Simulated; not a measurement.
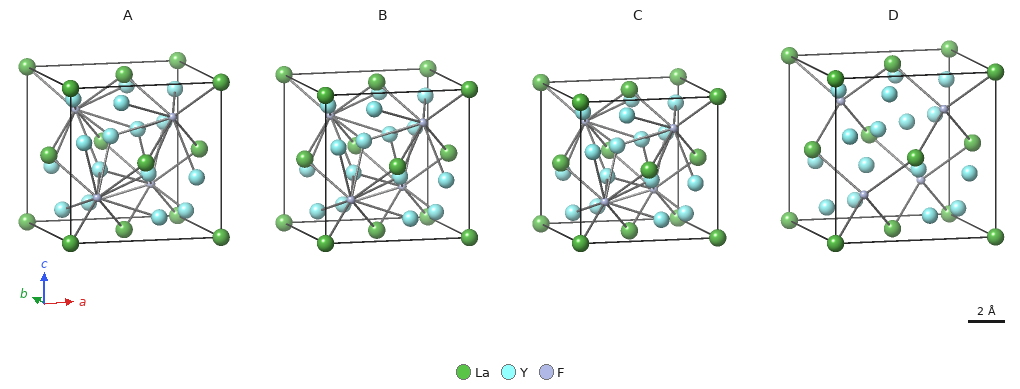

4 geometries from one relaxation of a crystal of LaY$_{4}$F (a generated structure, set up in F-43m) (coarse preliminary run), in shuffled order. Style: ball-and-stick. Shown: the conventional cell (4 times the calculation's cell), slightly off an axis. Lengths and directions refer to the drawn axes.

Method: DFT PBE, scalar-relativistic, plane waves, PAW. Settings: plane-wave cutoff 420 eV; k-point mesh 4 × 4 × 4; occupations gaussian; smearing width 0.1 eV; no spin polarisation; cell and atoms relaxed; force threshold 0.04 eV/Å; at most 70 steps.

> Put them in the order of the run, from the start to the converged end.

C, B, A, D. They are steps 0, 1, 2, 7, at +622 meV per atom, +288 meV per atom, +113 meV per atom relative to the last. Over 5 accepted moves (7 points after the start) the energy falls by 622 meV per atom. The largest force component goes from 0.074 to 0.0067 eV/Å. The pressure goes from 21.49 to −0.05 GPa. At 2 points the geometry stayed and the basis and grid were re-selected for the new cell (energy shift of 50.5 meV per atom at most each time). The largest moves relative to the cell, 0.013 Å, are those of Y atoms. F and La stay in place. The drawn cell changes as follows: a = b = c 8.087 → 9.435 Å (+16.7 %); the volume changes by +58.8 %. Near-neighbour distances that change, for instance: F–La 3.502 → 4.086 Å, F–Y 3.354 → 3.916 Å, La–Y 3.351 → 3.908 Å, Y–Y 2.874 → 3.374 Å. The space group stays F-43m (No. 216).

Limits of the set-up: without a dispersion correction the spacing of layers or molecules that only dispersion holds together is unreliable.

Run time: the PBE cell relaxation behind this (6 atoms in its input) took 42 s (wall time) on one thread of Arm Neoverse V2, with a peak memory of 0.43 GiB. The command was `dft run input.yaml --threads 1 --pin off --max-ram 2560MiB --backend cpu --events-out ev --progress --plain --runs-dir out`. The host was shared, and the program was a development build.
